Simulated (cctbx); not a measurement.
# What bonding does to the structure factors of HfOs

HfOs, cubic, space group Pm3̄m (No. 221), with a = 3.262 Å. Static structure factors of the conventional cell, from a density by PBE in GPAW (a 450 eV cutoff and 7 × 7 × 7 k-points), are set against those of free spherical atoms at the same places. The geometry is the one relaxed with PBE.

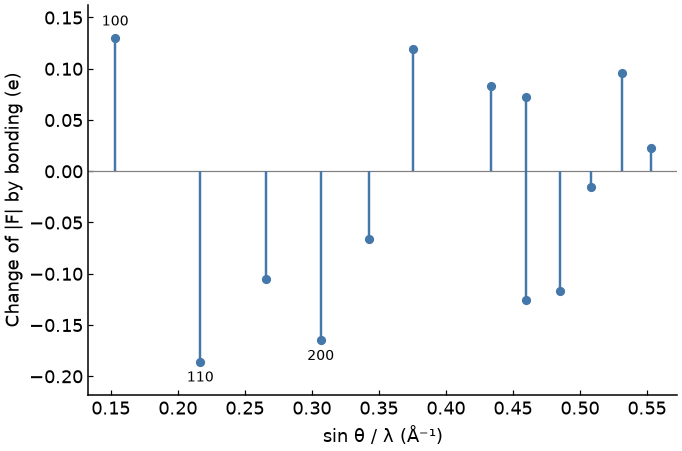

Among the reflections shown the largest change is on 110: |F| goes from 122.54 to 122.35 e, a change of −0.2 %.

| reflection | d (Å) | free atoms (e) | crystal (e) | change (e) |
| --- | --- | --- | --- | --- |
| 100 | 3.262 | 3.77 | 3.90 | 0.130 |
| 110 | 2.306 | 122.54 | 122.35 | −0.186 |
| 111 | 1.883 | 3.07 | 2.96 | −0.105 |
| 200 | 1.631 | 110.02 | 109.85 | −0.165 |
| 210 | 1.459 | 2.94 | 2.87 | −0.066 |
| 211 | 1.332 | 101.15 | 101.27 | 0.119 |
| 220 | 1.153 | 94.28 | 94.37 | 0.083 |
| 221 | 1.087 | 2.93 | 3.00 | 0.072 |

Whether HfOs takes this structure at room conditions isn't tested here.

Unless a measurement is named, the values are calculated.

Wall times in the study that this comes from, which may hold more runs than are used here (HfOs), on shared hosts:

| program | run | level | atoms | k-mesh | cutoff | hardware | wall time |
| --- | --- | --- | --- | --- | --- | --- | --- |
| GPAW | SCF and density | PBE | 2 | 7×7×7 | 450 eV | 4 MPI ranks of Arm Neoverse V1 | 5.8 s |
| cctbx | structure factors | – | – | – | – | 1 thread of Arm Neoverse V1 | 0.27 s |

Each time is that of one step. Some steps read the files of earlier runs, which need not all be listed here.
